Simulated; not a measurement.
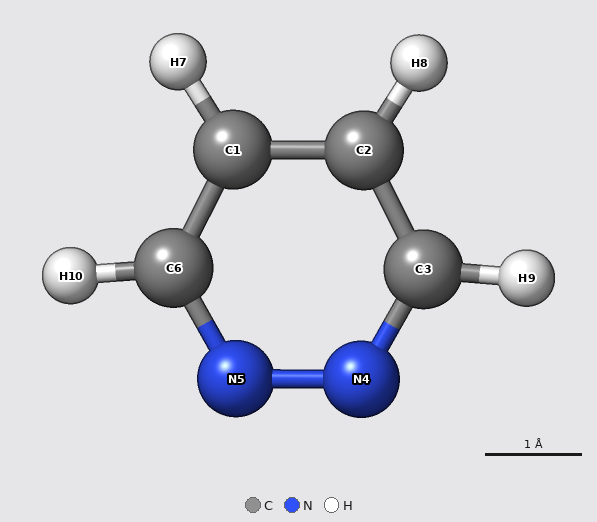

Fig. 1: The structure as given in the input (ball-and-stick view, seen on its broad side; atoms are numbered from 1 in the order of the input).

**Run report: C4H4N2, single-point calculation**

The run: single-point calculation of C4H4N2 (pyridazine), SMILES c1ccnnc1. Method and program: MP2/cc-pVDZ, RHF.

The geometry comes from this level: PBE0-D4/def2-TZVP.

### Output
```
Functional definition: HF
  name "HF"
  exchange = exact_x
  correlation = 0
these checks for a lower state are left out or cut short: cluster_reference, increment
974 factors; integrals over basis functions are off by at most 9.3e-4 eV
mean field evaluation 1: about -7144.9085 eV, gradient 2.7e1 eV
mean field evaluation 2: about -7145.2525 eV, gradient 2.7e1 eV
mean field evaluation 4: about -7147.5943 eV, gradient 4.4e0 eV
mean field evaluation 8: about -7147.6461 eV, gradient 4.6e-4 eV
mean field -7147.64614231 eV, -262.6711508813 hartree, gradient 9.0e-6 eV, S^2 0.000000; 0 other end points of the search recorded, 0 dependent functions left out; unrestricted orbitals would lower it
6 core orbitals not correlated: weight in the atoms' cores, before any rotation towards them, 1.000 or more for the frozen orbitals, at most 0.000 for the correlated occupied ones
reference -7147.64614231 eV, -262.6711508813 hartree; 15, 15 occupied and 83, 83 virtual orbitals, 974 factors
second order -22.75613554 eV of doubles, -0.00000000 eV of singles
Total energy: -7170.40227785 eV, -263.5074234378 hartree
Checks for a lower state left out: cluster_reference, increment
```

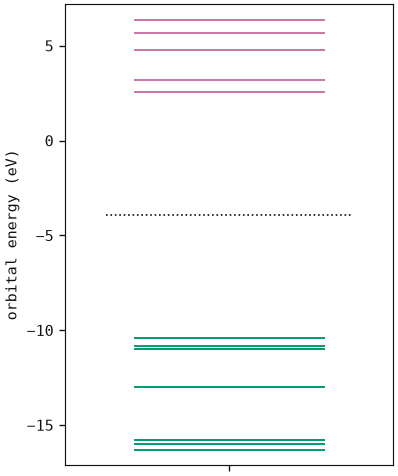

Fig. 2: Orbital energies near the frontier (SCF reference); the dotted line parts filled from empty levels, and levels within 0.02 eV of each other stand side by side. Highest filled −10.42 eV, lowest empty 2.55 eV, 12.97 eV apart.

This output came from the following input.

### Input file
```yaml
crystal:
  periodic: [false, false, false]
  atoms:
    - {symbol: C, position_ang: [0.803840, -0.300940, -0.624370]}
    - {symbol: C, position_ang: [0.096680, -1.007380, 0.320000]}
    - {symbol: C, position_ang: [-0.915560, -0.325760, 0.983100]}
    - {symbol: "N", position_ang: [-1.221050, 0.943460, 0.750710]}
    - {symbol: "N", position_ang: [-0.543580, 1.620300, -0.154280]}
    - {symbol: C, position_ang: [0.435220, 1.023630, -0.820750]}
    - {symbol: H, position_ang: [1.611460, -0.744790, -1.194130]}
    - {symbol: H, position_ang: [0.309250, -2.045690, 0.544970]}
    - {symbol: H, position_ang: [-1.519820, -0.811820, 1.742120]}
    - {symbol: H, position_ang: [0.943560, 1.649000, -1.547370]}
basis:
  gaussian:
    orbitals: cc-pVDZ
total_charge: 0
correlation:
  method: mp2
  frozen_orbitals: {C: 1, H: 0, "N": 1}
scf:
  omitted_lower_state_checks: [cluster_reference, increment]
output:
  orbitals: {seedname: orbitals}
```

Command:
```bash
dft run in.yaml --threads 1 --pin off --max-ram 3480MiB --events-out events.jsonl --progress --plain --runs-dir runs
```

### Summary

```csv
quantity,value
outcome,converged
total energy,−263.507423 hartree
SCF energy,−262.671151 hartree
MP2 energy,−263.507423 hartree
correlation energy,−0.836273 hartree
basis functions,104
SCF solution under orbital rotations,stable within restricted orbitals
HOMO of the SCF reference,−10.42 eV
LUMO of the SCF reference,2.55 eV
hardware,"1 thread of Arm Neoverse V2, 24 GiB of memory available, shared host"
wall time,1.3 s
peak memory,0.16 GiB
```
